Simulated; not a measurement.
# Formation energy of V_C in SiC

A C vacancy (V_C) in SiC (F4̄3m), in a supercell of 54 atoms, by r²SCAN. Formation energies are given with chemical potentials of the pure elements. For C this is the C-rich limit, where the defect costs the most; under Si-rich conditions every energy is 0.68 eV lower. The solid line is the lowest formation energy, dotted lines continue each charge state, and the slope is the charge.

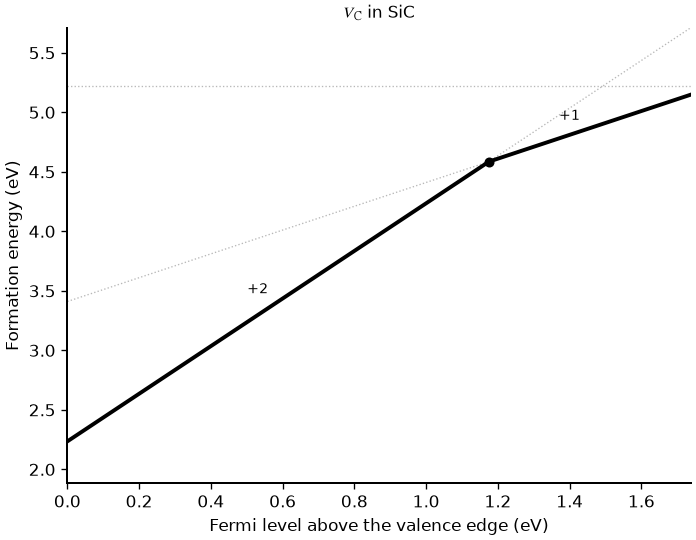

As the Fermi level rises through the gap, the lowest state goes +2 → +1. The transition level is ε(+2/+1) = 1.18 eV above the valence edge. ε(+1/0) lies less than 0.2 eV outside the gap, too little to rule it out inside.

Charge states from +2 to −2 were run. The corrections for finite cell size reach 1.16 eV. The gap is 1.74 eV in r²SCAN, as a rule still less than the measured one.

Unless a measurement is named, the values are calculated.

Wall times in the study that this comes from, which may hold more runs than are used here, all on 8 threads of Arm Neoverse N1, shared host:

| run | level | formula | atoms | charge | k-mesh | cutoff | runs | wall time |
| --- | --- | --- | --- | --- | --- | --- | --- | --- |
| relaxation of atoms | r2SCAN | Si27C26 | 53 | -2 to +2 | 2×2×2 | 500 eV | 3 | 2 to 8.3 min each |
| relaxation of atoms | r2SCAN, spin-polarised | Si27C26 | 53 | -2 to +1 | 2×2×2 | 500 eV | 5 | 5.9 to 12 min each |
| relaxation of atoms | r2SCAN | SiC | 2 | 0 | 6×6×6 | 500 eV | 1 | 2.2 s |
| SCF, from a saved state | r2SCAN | Si27C26 | 53 | -2 to +2 | 2×2×2 | 500 eV | 9 | 22 to 45 s each |
| SCF and fields at the nuclei, from a saved state | r2SCAN, spin-polarised | Si27C26 | 53 | -2 to +1 | 2×2×2 | 500 eV | 5 | 50 to 61 s each |
| SCF and bands | r2SCAN | SiC | 2 | 0 | 6×6×6 | 500 eV | 1 | 3.6 s |
| place-levels (post-processing) | r2SCAN | Si27C26 | 53 | 0 | – | – | 1 | 1.9 s |

Each time is that of one step. Some steps read the files of earlier runs, which need not all be listed here.
